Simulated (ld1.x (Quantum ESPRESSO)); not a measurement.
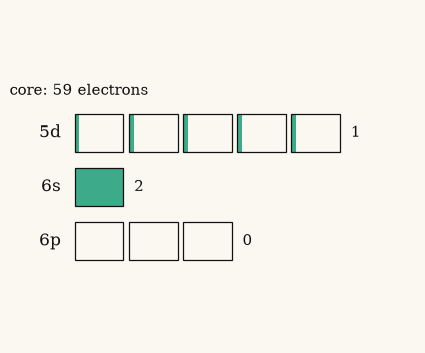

The valence shells of the reference configuration: a box for each of the 2l + 1 orbitals, shaded by the share of the shell that is filled, with the electron count at the right.

# Run report: Sm, pseudopotential generation (part 1 of 2)

Samarium (Sm, Z = 62), core [Xe] 4f5, reference valence 5d1 6s2 6p0, valence charge 3. Computed at this level: TM potential, PBE, scalar-relativistic, made with ld1.x (Quantum ESPRESSO) 7.5.

### Input
```
 &input
   title='Sm', zed=62., rel=1, dft='PBE', iswitch=3,
   config='[Xe] 4f5 5d1 6s2 6p0',
   nld=3, rlderiv=3.85, eminld=-2.0, emaxld=5.0, deld=0.02
 /
 &inputp
   pseudotype=2, tm=.true., lloc=2,
   nlcc=.false.,
   file_pseudopw='Sm.UPF', file_wfcaegen='ae.wfc', file_wfcncgen='nc.wfc', file_beta='beta', file_chi='chi'
 /
3
6S  1  0   2.00   0.00  2.60  2.60  0.0
6P  2  1   0.00   0.00  3.55  3.55  0.0
5D  3  2   1.00   0.00  2.55  2.55  0.0
 &test
   configts(1)='5d1 6s2 6p0'
 /
```

### Input of the test run
```
 &input
   title='Sm', zed=62., rel=1, dft='PBE', iswitch=2,
   config='[Xe] 4f5 5d1 6s2 6p0'
 /
 &test
   file_pseudo='Sm.UPF', nconf=8,
   configts(1)='5d1 6s2 6p0',
   configts(2)='5d1 6s1 6p0',
   configts(3)='5d1 6s0 6p0',
   configts(4)='5d1 6s1.5 6p0',
   configts(5)='5d1 6s1 6p1',
   configts(6)='5d1 6s0 6p2',
   configts(7)='5d2 6s1 6p0',
   configts(8)='5d1 6s0 6p1'
 /
```

Hardware: 1 CPU thread, shared host.

Launched with:
```bash
ld1.x < Sm.in > Sm.out
```

### The program's output
```
     Program LD1 v.7.5
     --------------------------- All-electron run ----------------------------

     Sm
     scalar relativistic calculation

     atomic number is 62.00
     dft =PBE   lsd =0 sic =0 latt =0  beta=0.20 tr2=1.0E-14
     Exchange-correlation= PBE
                           (   1   4   3   4   0   0   0)
     mesh =1259 r(mesh) =  99.27220 a.u. xmin = -7.00 dx = 0.01250
     1 Ry =  13.60569312 eV, c = 137.03599908

     n l     nl                  e(Ry)          e(Ha)          e(eV)
     1 0     1S 1( 2.00)     -3431.3865     -1715.6933    -46686.3922
     2 0     2S 1( 2.00)      -561.1353      -280.5676     -7634.6346
     2 1     2P 1( 6.00)      -500.5678      -250.2839     -6810.5723
     3 0     3S 1( 2.00)      -123.3880       -61.6940     -1678.7794
     3 1     3P 1( 6.00)      -104.4579       -52.2289     -1421.2220
     4 0     4S 1( 2.00)       -24.9288       -12.4644      -339.1729
     4 1     4P 1( 6.00)       -18.6979        -9.3489      -254.3976
     3 2     3D 1(10.00)       -78.8396       -39.4198     -1072.6671
     5 0     5S 1( 2.00)        -3.4336        -1.7168       -46.7162
     5 1     5P 1( 6.00)        -1.9107        -0.9554       -25.9964
     4 2     4D 1(10.00)        -9.9553        -4.9776      -135.4482
     4 3     4F 1( 5.00)        -0.5851        -0.2926        -7.9608
     5 2     5D 1( 1.00)        -0.2014        -0.1007        -2.7408
     6 0     6S 1( 2.00)        -0.2936        -0.1468        -3.9947
     6 1     6P 1( 0.00)        -0.0982        -0.0491        -1.3363

     final scf error:  7.0E-15 reached in  36 iterations

     Etot =  -20854.215959 Ry,  -10427.107979 Ha, -283736.062657 eV

     Ekin =   22293.831632 Ry,   11146.915816 Ha,  303323.031722 eV
     Encl =  -50742.541886 Ry,  -25371.270943 Ha, -690387.453185 eV
     Eh   =    8064.311832 Ry,    4032.155916 Ha,  109720.552030 eV
     Exc  =    -469.817536 Ry,    -234.908768 Ha,   -6392.193224 eV

     normalization and overlap integrals

     s(1S/1S) =  1.000000  <r> =   0.0227  <r2> =    0.0007  r(max) =   0.0144
     s(2S/2S) =  1.000000  <r> =   0.0970  <r2> =    0.0111  r(max) =   0.0819
     s(2P/2P) =  1.000000  <r> =   0.0855  <r2> =    0.0089  r(max) =   0.0662
     s(3S/3S) =  1.000000  <r> =   0.2549  <r2> =    0.0743  r(max) =   0.2341
     s(3P/3P) =  1.000000  <r> =   0.2533  <r2> =    0.0744  r(max) =   0.2283
     s(4S/4S) =  1.000000  <r> =   0.5783  <r2> =    0.3773  r(max) =   0.5408
     s(4P/4P) =  1.000000  <r> =   0.6119  <r2> =    0.4257  r(max) =   0.5615
     s(3D/3D) =  1.000000  <r> =   0.2310  <r2> =    0.0628  r(max) =   0.1869
     s(5S/5S) =  1.000000  <r> =   1.3873  <r2> =    2.1637  r(max) =   1.2497
     s(5P/5P) =  1.000000  <r> =   1.6186  <r2> =    2.9754  r(max) =   1.4160
     s(4D/4D) =  1.000000  <r> =   0.6675  <r2> =    0.5167  r(max) =   0.5830
     s(4F/4F) =  1.000000  <r> =   0.9249  <r2> =    1.1280  r(max) =   0.6052
     s(5D/5D) =  1.000000  <r> =   2.8596  <r2> =   10.0661  r(max) =   2.0095
     s(6S/6S) =  1.000000  <r> =   4.0995  <r2> =   19.0865  r(max) =   3.4829
     s(6P/6P) =  1.000000  <r> =   5.7239  <r2> =   37.7718  r(max) =   4.6430

     ------------------------ End of All-electron run ------------------------

     --------------------- Generating NC pseudopotential ---------------------

      Generating local pot.: lloc=2, matching radius rcloc =   2.5500

      Wfc   6S  rcut= 2.580  Using Troullier-Martins method

      Wfc   6P  rcut= 3.571  Using Troullier-Martins method

     ------------------- End of pseudopotential generation -------------------

     --------------------------- All-electron run ----------------------------

     Sm
     scalar relativistic calculation

     atomic number is 62.00
     dft =PBE   lsd =0 sic =0 latt =0  beta=0.20 tr2=1.0E-14
     Exchange-correlation= PBE
                           (   1   4   3   4   0   0   0)
     mesh =1259 r(mesh) =  99.27220 a.u. xmin = -7.00 dx = 0.01250
     1 Ry =  13.60569312 eV, c = 137.03599908

     n l     nl                  e(Ry)          e(Ha)          e(eV)
     1 0     1S 1( 2.00)     -3431.3865     -1715.6933    -46686.3922
     2 0     2S 1( 2.00)      -561.1353      -280.5676     -7634.6346
     2 1     2P 1( 6.00)      -500.5678      -250.2839     -6810.5723
     3 0     3S 1( 2.00)      -123.3880       -61.6940     -1678.7794
     3 1     3P 1( 6.00)      -104.4579       -52.2289     -1421.2220
     4 0     4S 1( 2.00)       -24.9288       -12.4644      -339.1729
     4 1     4P 1( 6.00)       -18.6979        -9.3489      -254.3976
     3 2     3D 1(10.00)       -78.8396       -39.4198     -1072.6671
     5 0     5S 1( 2.00)        -3.4336        -1.7168       -46.7162
     5 1     5P 1( 6.00)        -1.9107        -0.9554       -25.9964
     4 2     4D 1(10.00)        -9.9553        -4.9776      -135.4482
     4 3     4F 1( 5.00)        -0.5851        -0.2926        -7.9608
     5 2     5D 1( 1.00)        -0.2014        -0.1007        -2.7408
     6 0     6S 1( 2.00)        -0.2936        -0.1468        -3.9947
     6 1     6P 1( 0.00)        -0.0982        -0.0491        -1.3363

     final scf error:  7.0E-15 reached in  36 iterations

     Etot =  -20854.215959 Ry,  -10427.107979 Ha, -283736.062657 eV

     Ekin =   22293.831632 Ry,   11146.915816 Ha,  303323.031722 eV
     Encl =  -50742.541886 Ry,  -25371.270943 Ha, -690387.453185 eV
     Eh   =    8064.311832 Ry,    4032.155916 Ha,  109720.552030 eV
     Exc  =    -469.817536 Ry,    -234.908768 Ha,   -6392.193224 eV

     normalization and overlap integrals

     s(1S/1S) =  1.000000  <r> =   0.0227  <r2> =    0.0007  r(max) =   0.0144
     s(2S/2S) =  1.000000  <r> =   0.0970  <r2> =    0.0111  r(max) =   0.0819
     s(2P/2P) =  1.000000  <r> =   0.0855  <r2> =    0.0089  r(max) =   0.0662
     s(3S/3S) =  1.000000  <r> =   0.2549  <r2> =    0.0743  r(max) =   0.2341
     s(3P/3P) =  1.000000  <r> =   0.2533  <r2> =    0.0744  r(max) =   0.2283
     s(4S/4S) =  1.000000  <r> =   0.5783  <r2> =    0.3773  r(max) =   0.5408
     s(4P/4P) =  1.000000  <r> =   0.6119  <r2> =    0.4257  r(max) =   0.5615
     s(3D/3D) =  1.000000  <r> =   0.2310  <r2> =    0.0628  r(max) =   0.1869
     s(5S/5S) =  1.000000  <r> =   1.3873  <r2> =    2.1637  r(max) =   1.2497
     s(5P/5P) =  1.000000  <r> =   1.6186  <r2> =    2.9754  r(max) =   1.4160
     s(4D/4D) =  1.000000  <r> =   0.6675  <r2> =    0.5167  r(max) =   0.5830
     s(4F/4F) =  1.000000  <r> =   0.9249  <r2> =    1.1280  r(max) =   0.6052
     s(5D/5D) =  1.000000  <r> =   2.8596  <r2> =   10.0661  r(max) =   2.0095
     s(6S/6S) =  1.000000  <r> =   4.0995  <r2> =   19.0865  r(max) =   3.4829
     s(6P/6P) =  1.000000  <r> =   5.7239  <r2> =   37.7718  r(max) =   4.6430

     ------------------------ End of All-electron run ------------------------

     Computing logarithmic derivative in   3.87341
     Computing logarithmic derivative in   3.87341
     Computing the partial wave expansion
     R is outside the sphere for l=    0 j= 0.00
     R is outside the sphere for l=    1 j= 0.00
       no projector for channel:   2

     ---------------------- Testing the pseudopotential ----------------------

     Sm
     scalar relativistic calculation

     atomic number is 62.00   valence charge is  3.00
     dft =PBE   lsd =0 sic =0 latt =0  beta=0.20 tr2=1.0E-14
     mesh =1259 r(mesh) =  99.27220 xmin = -7.00 dx = 0.01250

     n l     nl             e AE (Ry)        e PS (Ry)    De AE-PS (Ry)
     3 2     5D   1( 1.00)       -0.20144       -0.20144       -0.00000
     1 0     6S   1( 2.00)       -0.29360       -0.29360       -0.00000
     2 1     6P   1( 0.00)       -0.09822       -0.09822       -0.00000

     eps = 5.9E-15  iter =  9

     Etot =  -20854.215959 Ry,  -10427.107979 Ha, -283736.062657 eV
     Etotps =    -2.716908 Ry,      -1.358454 Ha,     -36.965421 eV

     Ekin =       2.053615 Ry,       1.026807 Ha,      27.940849 eV
     Encl =      -6.633422 Ry,      -3.316711 Ha,     -90.252310 eV
     Ehrt =       2.199179 Ry,       1.099590 Ha,      29.921360 eV
     Ecxc =      -0.925151 Ry,      -0.462575 Ha,     -12.587318 eV
     Epseu=       0.588871 Ry,       0.294435 Ha,       8.011998 eV

     ---------------------- End of pseudopotential test ----------------------
```

### Output of the test run (extracts)
```
     ---------------------- Testing the pseudopotential ----------------------

     Sm
     scalar relativistic calculation

     atomic number is 62.00   valence charge is  3.00
     dft =PBE   lsd =0 sic =0 latt =0  beta=0.20 tr2=1.0E-14
     mesh =1259 r(mesh) =  99.27220 xmin = -7.00 dx = 0.01250

     n l     nl             e AE (Ry)        e PS (Ry)    De AE-PS (Ry)
     3 2     5D   1( 1.00)       -0.20144       -0.20144       -0.00000
     1 0     6S   1( 2.00)       -0.29360       -0.29360       -0.00000
     2 1     6P   1( 0.00)       -0.09822       -0.09822       -0.00000

     eps = 5.4E-15  iter =  9

     Etot =  -20854.215959 Ry,  -10427.107979 Ha, -283736.062657 eV
     Etotps =    -2.716908 Ry,      -1.358454 Ha,     -36.965421 eV

     Ekin =       2.053615 Ry,       1.026807 Ha,      27.940849 eV
     Encl =      -6.633422 Ry,      -3.316711 Ha,     -90.252310 eV
     Ehrt =       2.199179 Ry,       1.099590 Ha,      29.921360 eV
     Ecxc =      -0.925151 Ry,      -0.462575 Ha,     -12.587318 eV
     Epseu=       0.588871 Ry,       0.294435 Ha,       8.011998 eV

     ---------------------- End of pseudopotential test ----------------------

     ---------------------- Testing the pseudopotential ----------------------

     Sm
     scalar relativistic calculation

     atomic number is 62.00   valence charge is  3.00
     dft =PBE   lsd =0 sic =0 latt =0  beta=0.20 tr2=1.0E-14
     mesh =1259 r(mesh) =  99.27220 xmin = -7.00 dx = 0.01250

     n l     nl             e AE (Ry)        e PS (Ry)    De AE-PS (Ry)
     3 2     5D   1( 1.00)       -0.62537       -0.63004        0.00467
     1 0     6S   1( 1.00)       -0.66285       -0.66051       -0.00235
     2 1     6P   1( 0.00)       -0.41510       -0.41510        0.00000

     eps = 6.2E-16  iter = 13

     Etot =  -20853.741612 Ry,  -10426.870806 Ha, -283729.608843 eV
     Etotps =    -2.242798 Ry,      -1.121399 Ha,     -30.514821 eV
     dEtot_ae =       0.474347 Ry
     dEtot_ps =       0.474110 Ry,   Delta E=       0.000236 Ry

     Ekin =       2.132196 Ry,       1.066098 Ha,      29.009999 eV
     Encl =      -5.262557 Ry,      -2.631278 Ha,     -71.600729 eV
     Ehrt =       1.135107 Ry,       0.567554 Ha,      15.443919 eV
     Ecxc =      -0.629114 Ry,      -0.314557 Ha,      -8.559538 eV
     Epseu=       0.381570 Ry,       0.190785 Ha,       5.191528 eV

     ---------------------- End of pseudopotential test ----------------------

     ---------------------- Testing the pseudopotential ----------------------

     Sm
     scalar relativistic calculation

     atomic number is 62.00   valence charge is  3.00
     dft =PBE   lsd =0 sic =0 latt =0  beta=0.20 tr2=1.0E-14
     mesh =1259 r(mesh) =  99.27220 xmin = -7.00 dx = 0.01250

     n l     nl             e AE (Ry)        e PS (Ry)    De AE-PS (Ry)
     3 2     5D   1( 1.00)       -1.11278       -1.10928       -0.00350
     1 0     6S   1( 0.00)       -1.07484       -1.03206       -0.04277  !
     2 1     6P   1( 0.00)       -0.77392       -0.77392        0.00000

     eps = 2.1E-15  iter = 11

     Etot =  -20852.876533 Ry,  -10426.438267 Ha, -283717.838842 eV
     Etotps =    -1.394283 Ry,      -0.697141 Ha,     -18.970182 eV
     dEtot_ae =       1.339426 Ry
     dEtot_ps =       1.322626 Ry,   Delta E=       0.016800 Ry

     Ekin =       2.182206 Ry,       1.091103 Ha,      29.690430 eV
     Encl =      -3.608945 Ry,      -1.804472 Ha,     -49.102197 eV
     Ehrt =       0.383889 Ry,       0.191944 Ha,       5.223072 eV
     Ecxc =      -0.351433 Ry,      -0.175716 Ha,      -4.781487 eV

     ---------------------- End of pseudopotential test ----------------------

     ---------------------- Testing the pseudopotential ----------------------

     Sm
     scalar relativistic calculation

     atomic number is 62.00   valence charge is  3.00
     dft =PBE   lsd =0 sic =0 latt =0  beta=0.20 tr2=1.0E-14
     mesh =1259 r(mesh) =  99.27220 xmin = -7.00 dx = 0.01250

     n l     nl             e AE (Ry)        e PS (Ry)    De AE-PS (Ry)
     3 2     5D   1( 1.00)       -0.40459       -0.40671        0.00212
     1 0     6S   1( 1.50)       -0.47261       -0.47262        0.00001
     2 1     6P   1( 0.00)       -0.25048       -0.27321        0.02273  !

     eps = 4.5E-16  iter = 11

     Etot =  -20854.024979 Ry,  -10427.012490 Ha, -283733.464244 eV
     Etotps =    -2.525846 Ry,      -1.262923 Ha,     -34.365886 eV
     dEtot_ae =       0.190980 Ry
     dEtot_ps =       0.191062 Ry,   Delta E=      -0.000082 Ry

     Ekin =       2.101814 Ry,       1.050907 Ha,      28.596641 eV
     Encl =      -5.987584 Ry,      -2.993792 Ha,     -81.465237 eV
     Ehrt =       1.637896 Ry,       0.818948 Ha,      22.284712 eV
     Ecxc =      -0.779570 Ry,      -0.389785 Ha,     -10.606593 eV
     Epseu=       0.501598 Ry,       0.250799 Ha,       6.824591 eV

     ---------------------- End of pseudopotential test ----------------------

     ---------------------- Testing the pseudopotential ----------------------

     Sm
     scalar relativistic calculation

     atomic number is 62.00   valence charge is  3.00
     dft =PBE   lsd =0 sic =0 latt =0  beta=0.20 tr2=1.0E-14
     mesh =1259 r(mesh) =  99.27220 xmin = -7.00 dx = 0.01250

     n l     nl             e AE (Ry)        e PS (Ry)    De AE-PS (Ry)
     3 2     5D   1( 1.00)       -0.27374       -0.63004        0.35630  !
     1 0     6S   1( 1.00)       -0.34486       -0.66051        0.31564  !
     2 1     6P   1( 1.00)       -0.13950       -0.14965        0.01015  !

     eps = 7.6E-15  iter = 65

     Etot =  -20854.015566 Ry,  -10427.007783 Ha, -283733.336167 eV
     Etotps =    -2.392447 Ry,      -1.196223 Ha,     -32.550896 eV
     dEtot_ae =       0.200393 Ry
     dEtot_ps =       0.324462 Ry,   Delta E=      -0.124068 Ry

     Ekin =       1.982547 Ry,       0.991273 Ha,      26.973924 eV
     Encl =      -5.262557 Ry,      -2.631278 Ha,     -71.600730 eV
     Ehrt =       1.135107 Ry,       0.567554 Ha,      15.443919 eV
     Ecxc =      -0.629114 Ry,      -0.314557 Ha,      -8.559538 eV
     Epseu=       0.381570 Ry,       0.190785 Ha,       5.191529 eV
```

(Continued in part 2.) Outcome of the run: generated, with a ghost state.

Timing: the run behind this needed 3.6 s on one thread (processor not recorded).
